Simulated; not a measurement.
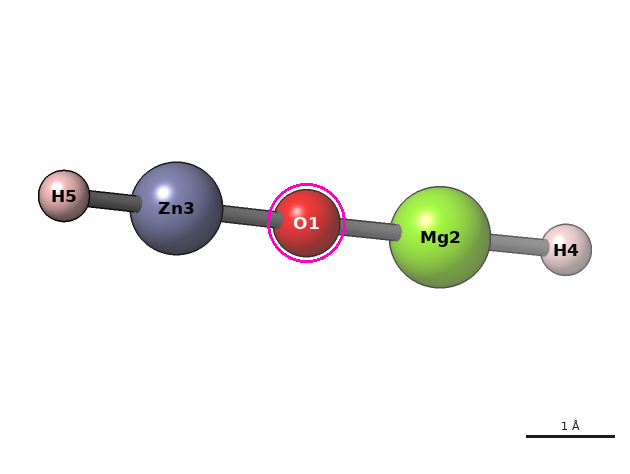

Orthographic view. Distant atoms are faded towards the background colour. Computed geometry: PBE-D4/def2-SVP optimisation. No frequency run is at hand to confirm it as a minimum.

**Name the neighbours of the circled atom.**

The circled atom is O1; it is bonded to Mg2, Zn3.

**Which atom is nearest the viewer?**

H5, 1.7 Å in front of the mean position.

**Which two atoms are farthest apart in space?**

H4 and H5, 6.78 Å.

**Which atom is farthest from the viewer?**

H4, 1.8 Å behind the mean position.

Time and hardware: the run behind this (5 atoms in its input) took 16 s of wall time on 2 threads of Intel Xeon 6975P-C. The host was shared with other jobs. The program was a development build.
